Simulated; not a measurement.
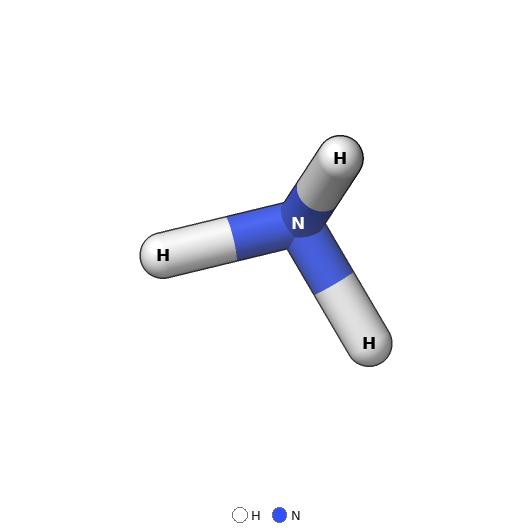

The geometry was computed by an optimisation with PBE0-D4/def2-TZVP. Properties computed with RKS PBE0-D4/def2-TZVP.

Estimate the harmonic zero-point energy.

Answer. 90.5 kJ/mol.

Give the dipole moment at this level.

Answer. 1.69 D.

A run of the PBE0-D4/def2-TZVP vibrational analysis behind this (4 atoms in its input) needed 1.2 s (wall time) on 4 threads of Arm Neoverse V2. The host was shared with other jobs. The program was a development build.
